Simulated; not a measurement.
```sh
dft run in.yaml --threads 2 --pin off --events-out ev --progress --plain --max-ram 4352MiB
```

```yaml
crystal:
  periodic: [false, false, false]
  atoms:
    - {symbol: C, position_ang: [-0.379396, 0.471187, -1.247061]}
    - {symbol: C, position_ang: [-0.006090, -0.513010, -0.116628]}
    - {symbol: C, position_ang: [0.392975, 0.174637, 1.063225]}
    - {symbol: O, position_ang: [0.699835, 0.741510, 1.970268]}
    - {symbol: H, position_ang: [0.471573, 1.090257, -1.526300]}
    - {symbol: H, position_ang: [-0.669517, -0.137678, -2.102667]}
    - {symbol: H, position_ang: [-1.220515, 1.099751, -0.959326]}
    - {symbol: H, position_ang: [0.838769, -1.166446, -0.380655]}
    - {symbol: H, position_ang: [-0.846000, -1.157061, 0.183788]}
basis:
  gaussian: {orbitals: def2-TZVPP}
total_charge: 1
correlation: {method: ccsd_t}
```

Describe the molecule in this file.

Formula C3H5O(+). This geometry has Cs symmetry. Coordination: 2 C tetrahedral; 1 C linear.

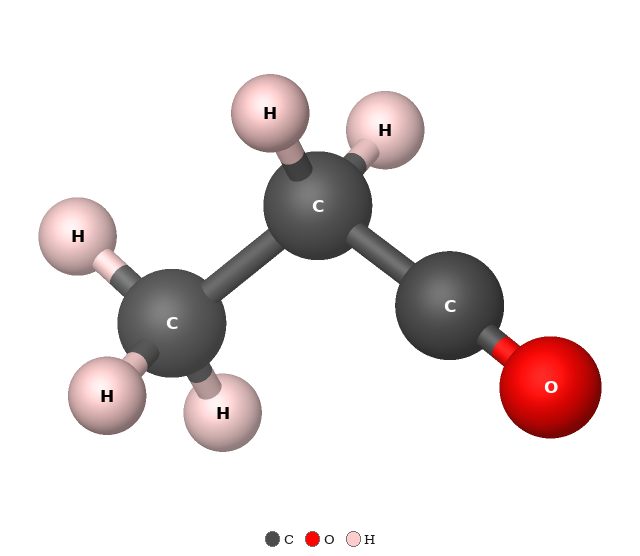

Cost: the CCSD(T)/def2-TZVPP run behind this (9 atoms in its input) took 60 s (wall time) on 2 threads of Arm Neoverse V2. The host was shared, so the time is rough. The program was a development build.
